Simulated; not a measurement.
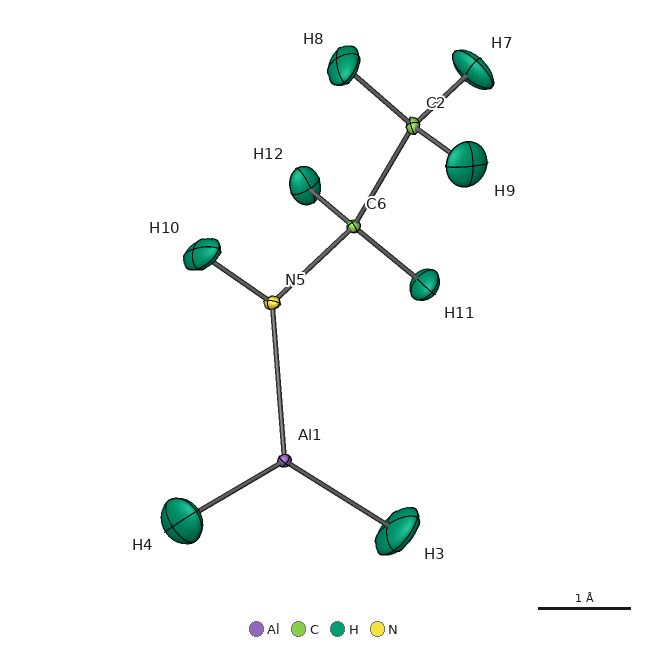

Displacement ellipsoids at the 50 % level, from the internal vibrations of the free molecule (harmonic, no overall translation or rotation; no half-axis is drawn under 0.075 Å). Vibrations computed with RKS PBE0-D4/def2-TZVP. Temperature: 0 K (zero-point motion alone).

List U_eq and the three principal root-mean-square amplitudes for each kind of atom.

```
atom  U_eq (Å²)   rms amplitudes (Å)
 Al1    0.00077  0.016, 0.024, 0.039
  C2     0.0021  0.028, 0.036, 0.065
  H3     0.0304  0.092, 0.178, 0.225
  H4     0.0281  0.095, 0.172, 0.213
  N5     0.0028  0.031, 0.048, 0.071
  C6     0.0017  0.035, 0.037, 0.051
  H7     0.0194  0.084, 0.131, 0.185
  H8     0.0209  0.080, 0.134, 0.196
  H9     0.0205  0.083, 0.161, 0.169
 H10     0.0191  0.081, 0.119, 0.191
 H11     0.0150  0.080, 0.123, 0.154
 H12     0.0140  0.084, 0.116, 0.147
```

The PBE0-D4/def2-TZVP vibrational analysis behind this (12 atoms in its input) took 1.8 min (wall time) on 4 threads of Arm Neoverse V2. The command was `dft run in.yaml --threads 4 --pin off --events-out ev --progress --plain --max-ram 9574MiB`. The host was shared, and the program was a development build.
